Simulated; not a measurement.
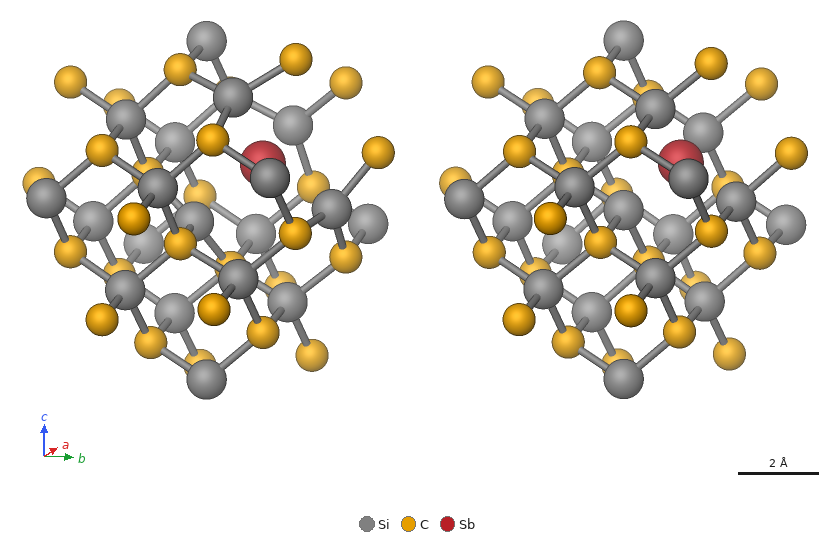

Two geometries of a defect cell of composition Si$_{32}$C$_{31}$Sb, drawn at one scale. One is the start of a relaxation, the other its converged end. Style: ball-and-stick. Shown: the atoms within 5.0 Å of the atom that moves most (axes of the cell of the calculation (origin shifted)), from a free direction.

Computed with an electronic-structure code, DFT, PBEsol, PAW, plane waves. Settings: plane-wave cutoff 420 eV; k-point mesh 1 × 1 × 1; mesh shifted by (0.25, 0.25, 0.25); collinear spin; atoms relaxed in a fixed cell; force threshold 0.03 eV/Å; at most 80 steps.

Question: Which of the two is the end point?

Answer: The left one is the relaxed one. Over 5 geometry steps the energy falls by 15.935 eV per cell of the calculation. The largest force component goes from 14 to 0.021 eV/Å. The largest moves, 0.44 Å, are those of Si atoms. Largest moves by element: Si 0.44 Å, C 0.13 Å, Sb 0.03 Å. The lattice vectors keep their values. Some distances before and after: Si–Si 3.060 → 3.790 Å, Si–Si 3.086 → 3.791 Å, Si–Si 3.098 → 3.782 Å, Sb–Si 1.858 → 2.319 Å. Bond angles that change, for instance: Si–C–Si 110.9° → 96.8°, Si–C–Si 109.8° → 96.8°, Si–C–Si 108.4° → 96.8°. The run took 7.5 s on 1 × NVIDIA GB300 Max-Q with 8 threads of Arm Neoverse-V2, peak memory 1.8 GiB.
